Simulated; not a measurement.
## Electronic structure of C₂H₈BN in real space

Input

```
crystal:
  periodic: [false, false, false]
  atoms:
    - {symbol: B, position_ang: [0.797367, 1.380954, 0.002382]}
    - {symbol: H, position_ang: [1.276343, 1.784918, -1.041529]}
    - {symbol: H, position_ang: [0.905792, 1.995292, 1.047938]}
    - {symbol: N, position_ang: [0.097356, 0.168034, 0.000354]}
    - {symbol: C, position_ang: [-0.513584, -0.403486, 1.191318]}
    - {symbol: C, position_ang: [-0.090799, -0.643488, -1.193092]}
    - {symbol: H, position_ang: [-1.611661, -0.530288, 1.057347]}
    - {symbol: H, position_ang: [-0.336806, 0.255333, 2.060485]}
    - {symbol: H, position_ang: [-0.092085, -1.409584, 1.414779]}
    - {symbol: H, position_ang: [0.395062, -0.160119, -2.059721]}
    - {symbol: H, position_ang: [0.345542, -1.659246, -1.060250]}
    - {symbol: H, position_ang: [-1.172527, -0.778322, -1.420030]}
basis:
  gaussian: {orbitals: def2-TZVP, initial_orbitals: start.molden}
hamiltonian: {xc: pbe0, dispersion: d4}
scf: {omitted_lower_state_checks: [starts]}
output: {orbitals: {seedname: orbitals}}
```

Launched as:

```sh
dft run in.yaml --threads 4 --pin off --events-out ev --progress --plain --max-ram 3916MiB
```

Geometry: PBE-D4/def2-SVP.

All numbers below come from RKS PBE0-D4/def2-TZVP.

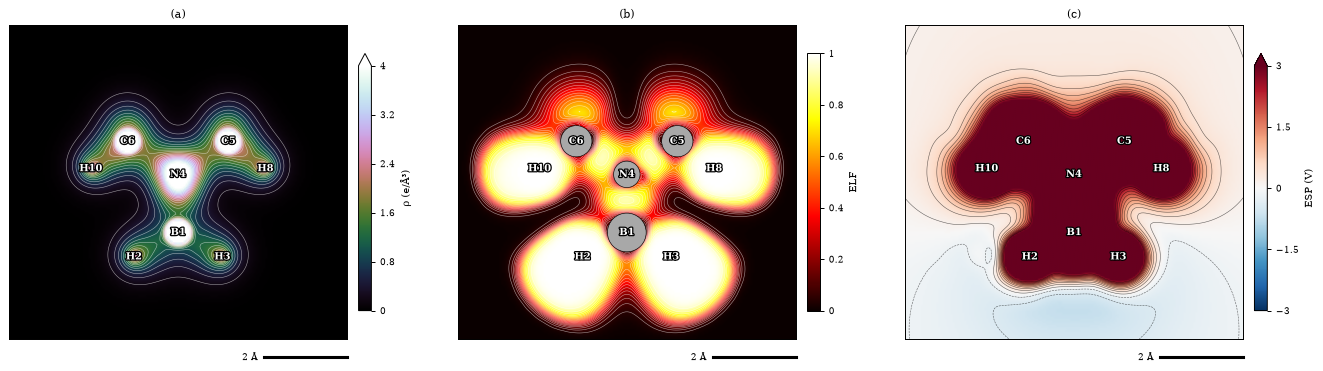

Figure 1. (a) electron density; (b) electron localisation function; (c) electrostatic potential on the plane of atoms B1, N4 and C5. Grey discs cover the atomic cores in the ELF map.

Describe what can be read from this map.

Answer.
- Atoms in the plane: B, H, N and C.
- B–N (1.40 Å): ρ is about 1.9 e/Å³ halfway; the ELF peaks at about 0.90 between the atoms; a short, strongly polar bond.
- C–N (1.46 Å): ρ at the midpoint is about 1.9 e/Å³; the ELF peaks at about 0.95 between the atoms (a shared electron pair).
- C–H (1.10 Å): ρ is about 2 e/Å³ halfway; the ELF climbs to about 1 towards the hydrogen, as it does in any bond to H (a covalent bond by its length).
- B–H (1.22 Å): the density is about 1.2 e/Å³ at the midpoint; the ELF climbs to about 1 towards the hydrogen; a covalent bond by its length.
- In this plane, outside the dense part of the molecule, the potential is most negative (−0.7 V) near H2 and H3.

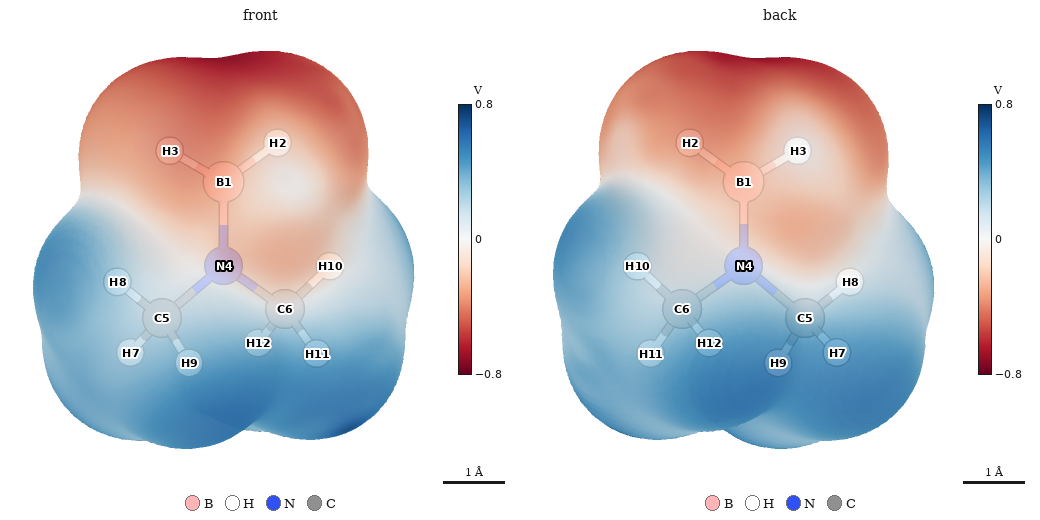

Figure 2. The molecular electrostatic potential painted on the density surface at 0.001 e/bohr³, seen from the front and from behind; red is negative and blue positive.

Where is the surface potential most negative and most positive?

Answer. The most negative region (about −0.7 V, or −16 kcal/mol for a unit charge) lies over H2, the most positive (about +0.6 V, or +14 kcal/mol for a unit charge) over H7, H9, H11 and H12.

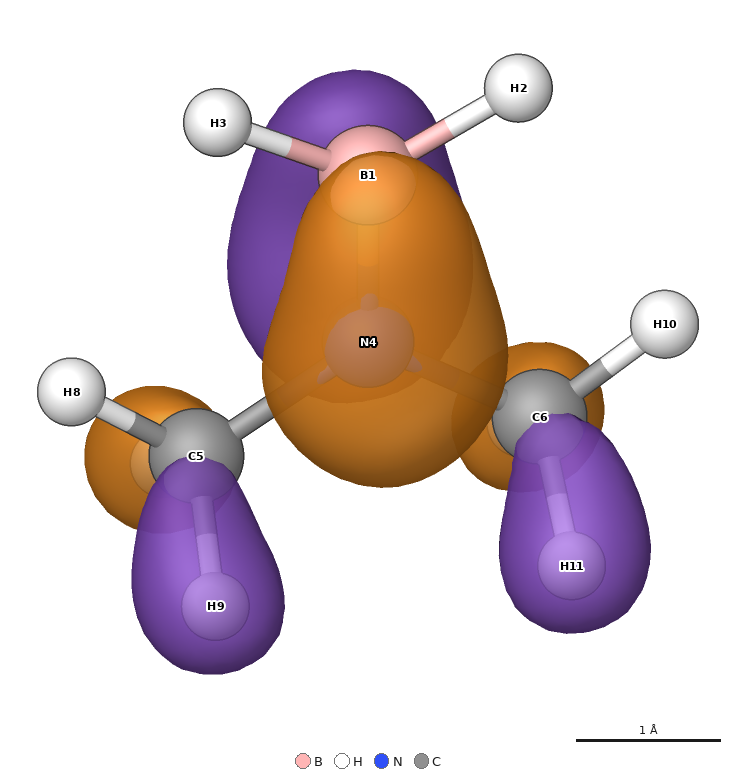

Figure 3. The HOMO at ±0.15 Å⁻³ᐟ² (orange and purple are the two phases), seen at a tilt.

Where does this orbital lie, and at what energy?

Answer. It lies mainly on N4 (about 45 %), B1 (about 20 %), C6 (about 10 %) and C5 (about 10 %). Its energy is −7.41 eV.

Cost: the PBE0-D4/def2-TZVP single point behind this (12 atoms in its input) took 4.8 s of wall time on 4 threads of Intel Xeon at 2.5 GHz. The host was shared, and the program was a development build.
